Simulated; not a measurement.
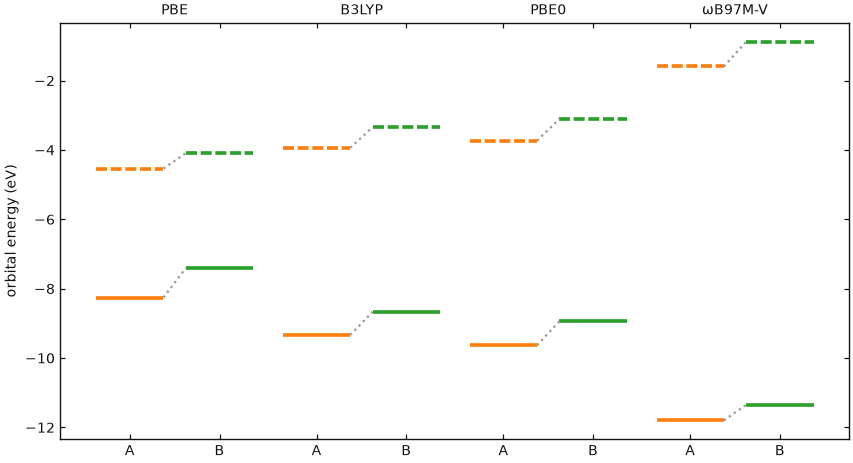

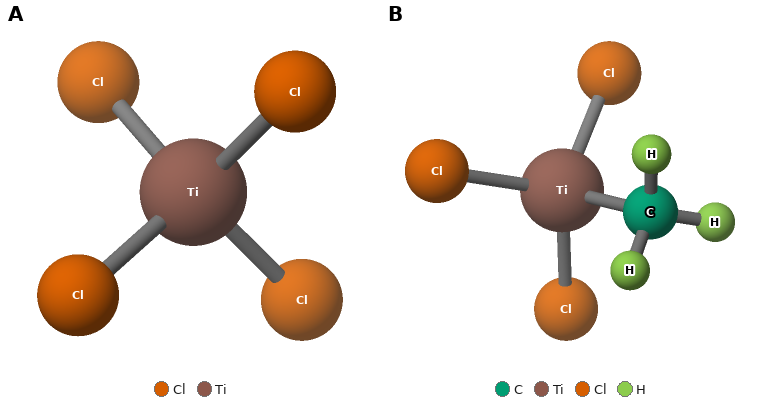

One change: A, TiCl₄ (SMILES [Cl][Ti]([Cl])([Cl])[Cl]), becomes B, CH₃Cl₃Ti (SMILES [CH3][Ti]([Cl])([Cl])[Cl]). Cl on Ti is replaced by CH₃. HOMO (solid) and LUMO (dashed) computed in def2-TZVPP at PBE0-D4/def2-TZVP geometries, both minima by their frequencies, gas phase.

Question: What does the change do to HOMO and LUMO?

Answer: PBE: the HOMO rises by 0.85 eV, the LUMO rises by 0.45 eV, and the separation goes from 3.72 to 3.31 eV. B3LYP: the HOMO rises by 0.67 eV, the LUMO rises by 0.60 eV, and the separation goes from 5.40 to 5.32 eV. PBE0: the HOMO rises by 0.69 eV, the LUMO rises by 0.63 eV, and the separation goes from 5.90 to 5.84 eV. ωB97M-V: the HOMO rises by 0.45 eV, the LUMO rises by 0.72 eV, and the separation goes from 10.21 to 10.47 eV.

Question: Do the functionals agree on the effect?

Answer: They agree on the direction for both levels; the HOMO shift lies between 0.45 and 0.85 eV and the LUMO shift between 0.45 and 0.72 eV, while the separations themselves differ by up to 7.2 eV between functionals.
